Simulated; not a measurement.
# Layer-resolved density of states of Rb/Al(100)

The density of states of Rb/Al(100), projected onto the atoms of each layer (LDA, 5 × 5 k-points in the plane). Symbols along the top name the layers, the dashed line is the Fermi level. The brightest or darkest 1 % of values share one colour.

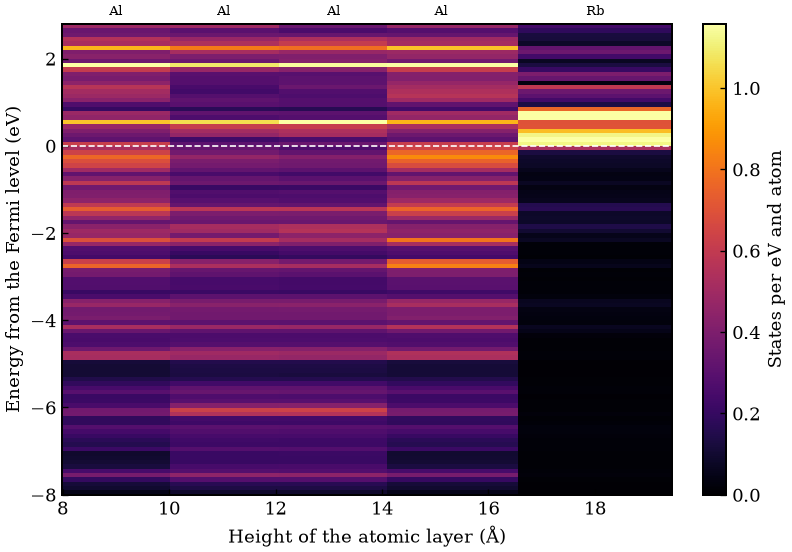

Within 1 eV of the Fermi level the Rb layer at 18.0 Å (one atom a cell, where full layers have four) has the most states, 0.61 per eV and atom, and the Al layers at 11.0 and 13.1 Å the fewest, 0.38. There is one Rb atom to 32.8 Å² of surface. Rb sits on the upper face alone, in hollows; whether it would rather sit elsewhere isn't told here. The lower face is bare. Only some of the empty bands were computed, so the map stops below the last of them and may lack states near its top.

The run (relaxation of atoms and DOS, LDA, RbAl16, 17 atoms, k-mesh 5×5×1, cutoff 420 eV) took 2.8 min on 2 threads of Arm Neoverse N1, shared host.
